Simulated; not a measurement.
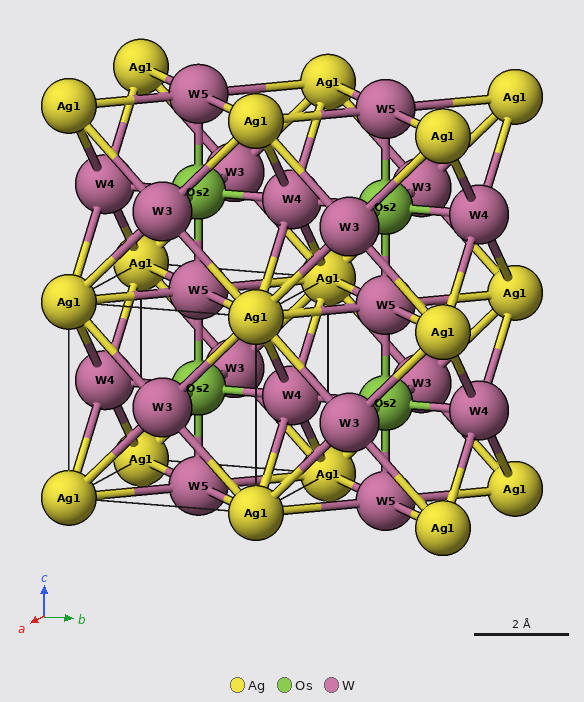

Figure 1. The structure as given in the input (ball-and-stick view of the cell of the calculation, repeated 1 × 2 × 2, seen slightly off an axis; atoms are numbered from 1 in the order of the input).

## Single-point calculation of AgOsW₃

AgOsW₃ (Pm-3m, 5 atoms in the cell), computed with DFT PBE, scalar-relativistic, plane waves, PAW, no spin polarisation.

The structure was made by a generator, so it may or may not be a known phase. Figures and captions count atoms from 1; the log counts them from 0 in places.

Input file:
```yaml
crystal:
  lattice:
    - [4.27063361, 0.0, 0.0]
    - [0.0, 4.27063361, 0.0]
    - [0.0, 0.0, 4.27063361]
  atoms:
    - { symbol: Ag, position: [0.0, 0.0, 0.0] }
    - { symbol: Os, position: [0.5, 0.5, 0.5] }
    - { symbol: W, position: [0.0, 0.5, 0.5] }
    - { symbol: W, position: [0.5, 0.0, 0.5] }
    - { symbol: W, position: [0.5, 0.5, 0.0] }
basis:
  ecutwfc: 420
kpoints:
  mp_grid: { grid: [4, 4, 4] }
hamiltonian:
  xc: pbe
scf:
  occupations: { method: gaussian, width: 0.1 }
  lower_state_search: "off"
output:
  forces: true
  stress: true
  eigenvalues: true
```

Run as:
```bash
dft run input.yaml --threads 1 --pin off --max-ram 2048MiB --backend cpu --events-out ev --progress --plain --runs-dir out
```

Log:
```
Engine: dft, aarch64-unknown-linux-gnu
Pseudopotentials: kind: paw
Pseudopotential: Ag, paw, valence charge 19, recommended cutoff 420 eV (normal), Ag.paw
Pseudopotential: Os, paw, valence charge 16, recommended cutoff 420 eV (normal), Os.paw
Pseudopotential: W, paw, valence charge 14, recommended cutoff 420 eV (normal), W.paw
Functional definition: PBE
  parameter kappa = 0.804
  parameter beta = 0.06672455060314922
  exchange = pbe_x(kappa = kappa, mu = beta*pi^2/3)
  correlation = pbe_c(beta = beta)
Crystal: 5 atoms, lattice volume = 77.889 Å³
Basis set: ecut = 420 eV, 1503 PW (Γ), exchange–correlation on 60×60×60 points (8 copies of the dense FFT grid, shifted against one another)
Bands: 47, of which v1, the nominal top of the filled ones, is band 39 counted from 1 (38 counted from 0)
Symmetry: 48 space group operations
Space group: Pm-3m (ITA 221), of the structure as read, at distance tolerance 4.3e-5 Å
k-points: 10 of 64
Non-local potential: Ag, projectors of the file, l = 0: 3, l = 1: 2, l = 2: 2, l = 3: 1
Non-local potential: Os, projectors of the file, l = 0: 3, l = 1: 2, l = 2: 2, l = 3: 1
Non-local potential: W, projectors of the file, l = 0: 3, l = 1: 2, l = 2: 2, l = 3: 1
PAW form: soft (Blöchl's): semilocal exchange-correlation on the pseudo side does not see the compensation charge
PAW one-centre angular grid: Ag, 590 points (default); XC on 64 Gauss nodes
PAW one-centre angular grid: Os, 590 points (default); XC on 64 Gauss nodes
PAW one-centre angular grid: W, 590 points (default); XC on 64 Gauss nodes
Initial density: superposition of atomic densities (neutral atoms: chi_scale 0, normalization atom), corrected by the library's trained network
Initial wavefunctions: pseudopotential atomic-orbital guess
Functional: x = pbe(κ = 0.804, μ = 0.2195149727645171), c = pbe(β = 0.06672455060314922)
SCF iter   1: F=—  HF=-50112.925665 eV  |F-HF|=—  |Δ(HF+E_count)|=         —  Δρ=1.08e-2  dr2=6.90e-2  ethr=1.77e-3  ⟨swp⟩=5.6  Hψ=1642  notcnv=0
preconditioner: auto → Kerker (q_TF=auto, 2.723 Å⁻¹)  [metal: Δε(μ)=0.078 eV  Ē_g=6.890 eV  σ=0.100 eV  W_gap=0.41  n_scr=26 (ndim 8)  ℏωp=25.6 eV  f_vac=0.000  D(μ)=4.84/eV (n_scr^D=56)]
SCF iter   2: F=—  HF=-50112.908621 eV  |F-HF|=—  |Δ(HF+E_count)|=   1.70e-2  Δρ=5.79e-3  dr2=1.84e-2  ethr=8.96e-5  ⟨swp⟩=1.3  Hψ=554  notcnv=0  defer=1
SCF iter   3: F=—  HF=-50112.901326 eV  |F-HF|=—  |Δ(HF+E_count)|=   7.29e-3  Δρ=6.17e-4  dr2=3.28e-4  ethr=2.39e-5  ⟨swp⟩=2.0  Hψ=608  notcnv=0  defer=1
SCF iter   4: F=—  HF=-50112.901287 eV  |F-HF|=—  |Δ(HF+E_count)|=   3.91e-5  Δρ=2.15e-4  dr2=6.57e-5  ethr=4.26e-7  ⟨swp⟩=2.0  Hψ=575  notcnv=0  defer=1
SCF iter   5: F=—  HF=-50112.901227 eV  |F-HF|=—  |Δ(HF+E_count)|=   5.96e-5  Δρ=5.57e-5  dr2=4.80e-6  ethr=8.53e-8  ⟨swp⟩=2.0  Hψ=560  notcnv=0  defer=1
SCF iter   6: F=—  HF=-50112.901226 eV  |F-HF|=—  |Δ(HF+E_count)|=   1.10e-6  Δρ=1.64e-5  dr2=2.19e-7  ethr=6.23e-9  ⟨swp⟩=2.0  Hψ=616  notcnv=0  defer=1
SCF iter   7: F=-50112.901226 eV  HF=-50112.901226 eV  |F-HF|=5.82e-11  |Δ(HF+E_count)|=   3.50e-9  Δρ=3.08e-6  dr2=5.42e-9  ethr=1.30e-10  ⟨swp⟩=8.5  Hψ=1724  notcnv=0
SCF 1 converged in 7 iterations: F = -50112.901226 eV  dr2 = 5.42e-9
  greatest PAW one-centre occupation: 1.004 electrons in one spin orbital (limit 2), on the Os atom at site 1 (counted from 0), in its partial waves of l = 1
```

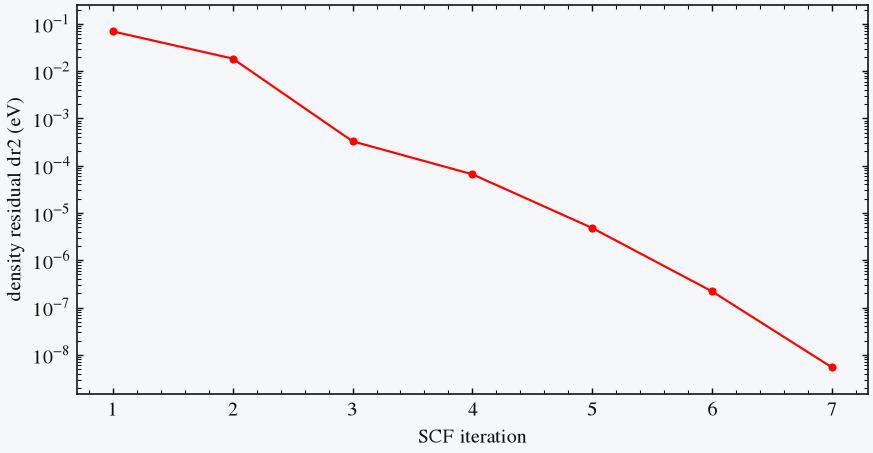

Figure 2. Convergence of the self-consistent field: density residual dr2 against the SCF iteration. The residual falls at every step.

```
SCF converged after 7 iterations
Free energy (F): -50112.901226 eV
Harris-Foulkes:  -50112.901226 eV  (|F-HF|=5.82e-11)
Internal energy: -50112.877732 eV  (E = F + TS)
E sigma→0 (E₀):  -50112.889479 eV
Entropy (-TS):   -0.023494 eV (-4.699 meV/atom)
Fermi energy:    22.451059 eV
--- Per-component energies (eV) ---
  E_band       = -558.833176
  E_kinetic    = 2492.141945
  E_local      = -5713.385833  (includes V_loc(G=0)·N_el)
  E_nonlocal   = 98.308596
  E_hartree    = 2411.115625
  E_xc         = -1264.333061
  E_vxc        = -1251.288357  (∫ρ·V_xc dr)
  E_paw        = -38611.098290  (= ΣΔE_a)
  E_vpaw       = -1006.841304  (= ΣTr[D̂ρ^β])
  E_aug_tail   = 0.000032  (compensation charges beyond the density's cutoff)
  E_ewald      = -9525.626746
  E_smearing   = -0.023494  (= −TS)
  E_closure    = -0.000000  (closes the sum)
  Σ components = -50112.901226   (vs F -50112.901226, Δ=0.00e0)
--- Forces (eV/Å), atoms counted from 1 ---
  atom   1  Ag    -0.00000000     0.00000000    -0.00000000
  atom   2  Os     0.00000000    -0.00000000     0.00000000
  atom   3  W      0.00000000    -0.00000000     0.00000000
  atom   4  W      0.00000000    -0.00000000     0.00000000
  atom   5  W      0.00000000    -0.00000000    -0.00000000
  max |Σ_I F_I| component: 1.47e-28 eV/Å
--- Stress (GPa, compression-positive) ---
      100.255792      -0.000000      -0.000000
       -0.000000     100.255792       0.000000
        0.000000      -0.000000     100.255792
  P = ⅓ Tr σ = 100.2558 GPa (1002.558 kbar)
--- Band table (eV; the first three rows and the last of 10) ---
  k-point 0: bands = ["-70.0984", "-64.9043", "-51.7081", "-51.6967", "-51.6967", "-33.5496", "-33.5496", "-33.5496", "-25.5112", "-25.5112", "-25.5112", "-15.9295", "-15.9295", "-15.9295", "-15.8873", "-15.8873", "-15.8873", "-15.7127", "-15.7127", "-15.7127", "12.8680", "13.4499", "13.4499", "13.4499", "13.9603", "13.9603", "16.4156", "16.4156", "16.6205", "17.3809", "17.3809", "17.3809", "20.6072", "20.6072", "23.4165", "23.4165", "23.4165", "23.4886", "23.4886", "23.4886", "25.4762", "25.4762", "25.4762", "25.8532", "27.4929", "27.4929", "27.4929"]
  k-point 1: bands = ["-70.0984", "-64.9012", "-51.7146", "-51.7029", "-51.6967", "-33.5497", "-33.5495", "-33.5495", "-25.5083", "-25.5083", "-25.2374", "-16.2794", "-15.9328", "-15.9328", "-15.9250", "-15.8997", "-15.8997", "-15.8906", "-15.7146", "-15.7146", "13.4180", "13.5457", "13.9958", "14.1027", "14.1027", "15.1982", "16.6728", "16.6906", "17.2392", "17.3895", "17.4411", "17.4411", "19.7238", "20.8828", "21.5210", "21.5210", "22.2541", "23.0473", "23.0473", "23.2582", "24.6203", "25.4789", "26.7630", "26.7630", "26.8416", "26.8416", "27.4694"]
  k-point 2: bands = ["-70.0984", "-64.8982", "-51.7258", "-51.7043", "-51.6966", "-33.5498", "-33.5495", "-33.5495", "-25.5053", "-25.5053", "-24.9347", "-16.8503", "-15.9388", "-15.9388", "-15.9315", "-15.9094", "-15.9094", "-15.8939", "-15.7162", "-15.7162", "13.6496", "13.8891", "14.0291", "15.0563", "15.0563", "16.1598", "16.9935", "17.0871", "17.2980", "17.2980", "17.4403", "18.0589", "19.9148", "20.5606", "20.5606", "21.6248", "21.8058", "21.8058", "22.4338", "22.8885", "23.0590", "23.6150", "25.4816", "26.4333", "26.4333", "27.3776", "27.4485"]
  k-point 9: bands = ["-70.0984", "-64.8858", "-51.7257", "-51.7257", "-51.7257", "-33.5500", "-33.5500", "-33.5500", "-24.9228", "-24.9228", "-24.9228", "-17.0406", "-16.7514", "-16.7514", "-16.1563", "-16.1563", "-16.1563", "-15.7245", "-15.7245", "-15.7245", "16.0561", "16.0561", "16.0561", "17.0087", "17.3456", "17.3456", "17.3456", "17.6186", "17.6186", "19.0808", "19.0808", "19.0808", "20.2554", "20.2554", "20.4040", "20.4040", "20.4040", "21.5815", "22.9157", "22.9157", "22.9157", "23.0252", "23.0252", "23.0252", "24.1905", "24.1905", "25.2311"]
```

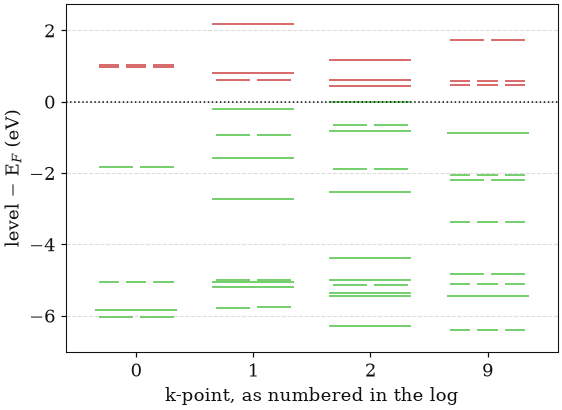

Figure 3. Kohn–Sham levels near the Fermi level (dotted) at the few k-points that the log prints; levels within 0.02 eV of each other stand side by side. The system is metallic on the full mesh.

Key numbers:

| quantity | value |
| --- | --- |
| outcome | converged |
| space group (tolerance 0.01 Å) | Pm-3m (221) |
| electrons treated | 77 |
| free energy | −50112.9012 eV |
| Fermi energy | 22.451 eV |
| gap on the k-point mesh | none (metallic) |
| pressure | 100.26 GPa |
| largest force (length of the vector) | under 0.001 eV/Å |
| hardware | 1 thread of Arm Neoverse V2, 128 GiB of memory available, shared host |
| wall time | 2.1 s |
| peak memory | 0.35 GiB |

Notes:

Spin–orbit coupling is left out, which matters for Os and W. The cell is under a pressure of 100 GPa at this level, so it is not at its equilibrium volume.
